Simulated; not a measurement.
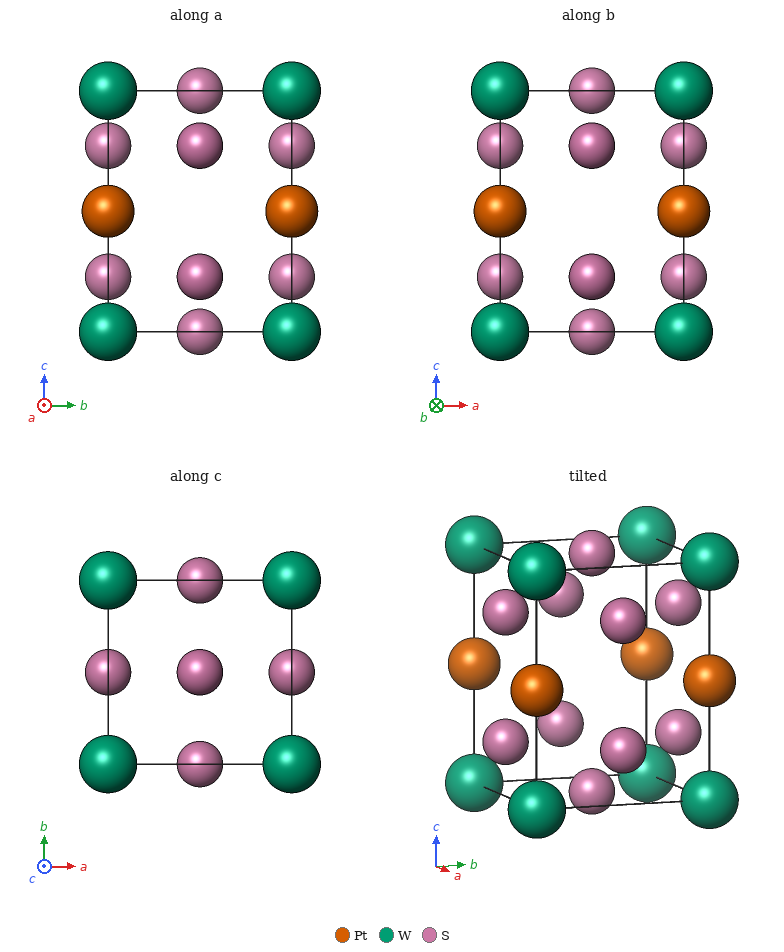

Drawn in the spheres-only manner and seen along the a axis, along the b axis, along the c axis and slightly off an axis. The edges of the conventional unit cell are marked.

Lattice parameters: a = 4.4710 Å, b = 4.4710 Å, c = 5.8673 Å, α = 90.000°, β = 90.000°, γ = 90.000°.

**From the views, write a CIF in P1 with every atom of the cell, with free fractional coordinates to two decimals.**

```cif
data_structure
_symmetry_space_group_name_H-M 'P 1'
_symmetry_Int_Tables_number 1
_cell_length_a 4.4710
_cell_length_b 4.4710
_cell_length_c 5.8673
_cell_angle_alpha 90.000
_cell_angle_beta 90.000
_cell_angle_gamma 90.000
_cell_volume 117.29
loop_
_atom_site_label
_atom_site_type_symbol
_atom_site_fract_x
_atom_site_fract_y
_atom_site_fract_z
_atom_site_occupancy
Pt1 Pt 0.00 0.00 0.50 1
W1 W 0.00 0.00 0.00 1
S1 S 0.50 0.50 0.00 1
S2 S 0.50 0.00 0.23 1
S3 S 0.00 0.50 0.23 1
S4 S 0.50 0.00 0.77 1
S5 S 0.00 0.50 0.77 1
```

It goes back to a structure type filled with these elements by a generator (whether the compound takes this form wasn't checked). The geometry was optimised with DFT PBE, scalar-relativistic, plane waves, PAW.

Run time: the PBE cell relaxation behind this (7 atoms in its input) took 2.3 min on one thread of Arm Neoverse V1, with a peak memory of 0.51 GiB. Command: `dft run input.yaml --threads 1 --pin off --max-ram 2560MiB --backend cpu --events-out ev --progress --plain --runs-dir out`. The host was shared, so the time is rough. The program was a development build.
